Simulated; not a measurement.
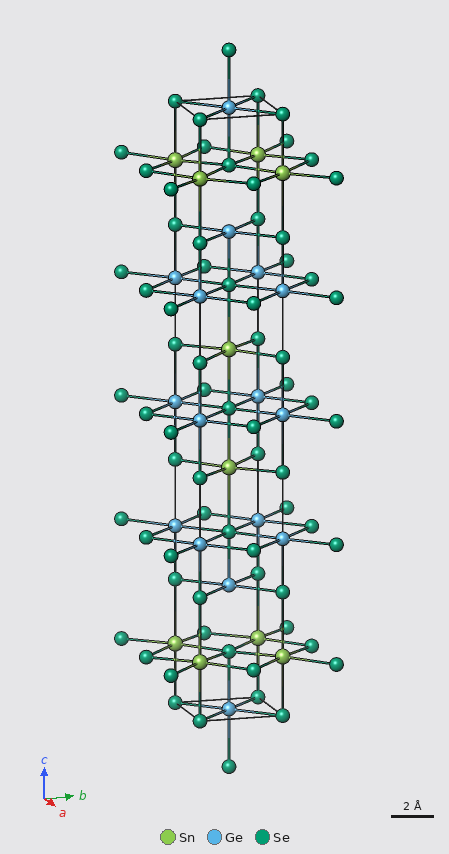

View slightly off an axis, drawn as a ball-and-stick model. The edges of the conventional unit cell are marked. Some atoms of the next cells are drawn as well.

Sn2Ge3Se5, space group I4/mmm (No. 139), a = 4.136 Å, b = 4.136 Å, c = 29.560 Å, α = 90.00°, β = 90.00°, γ = 90.00°. The structure comes from a structure type filled with these elements by a generator (whether the compound takes this form wasn't checked). Earlier steps of the study, as a rule a relaxation of our own, may have changed the cell and positions, so they can lie some per cent off the listed ones. The program was used for an electronic-structure calculation on it.

This one geometry was computed with an electronic-structure code (DFT, plane waves, PAW) at three levels of theory: r2SCAN, PBE and LDA.

Which level gives the highest pressure at this volume, and what does that say about its equilibrium volume?

Highest: PBE (0.0 GPa), which points to the largest equilibrium volume. Lowest, with the smallest volume: LDA (-4.3 GPa). Levels within 0.5 GPa of each other can't be told apart.

How does the band gap change with the level of theory?

All levels give a metal, though semilocal functionals underestimate gaps and can close a small one.

Collect the results in a table.

| level | cutoff (eV) | k-mesh of the run's cell | gap (eV) | pressure (GPa) |
| --- | --- | --- | --- | --- |
| r2SCAN | 500 | 12×12×12 | metal | -1.2 |
| PBE | 420 | 12×12×12 | metal | 0.0 |
| LDA | 420 | 12×12×12 | metal | -4.3 |

Gaps are taken on the k-mesh or band path of each run.

Wall time of the runs with 10 atoms in the input: LDA single point, 7.8 min; PBE single point, 11 min; r2SCAN single point, 12 min. They ran on 4 threads of Intel Xeon at 2.5 GHz (Skylake/Cascade Lake). Launch command: `dft run input.yaml --threads 4 --pin off --max-ram 8192MiB --backend cpu --events-out ev --progress --plain --runs-dir out`. This isn't a like-for-like benchmark. The hosts were shared with other jobs. The program was a development build.
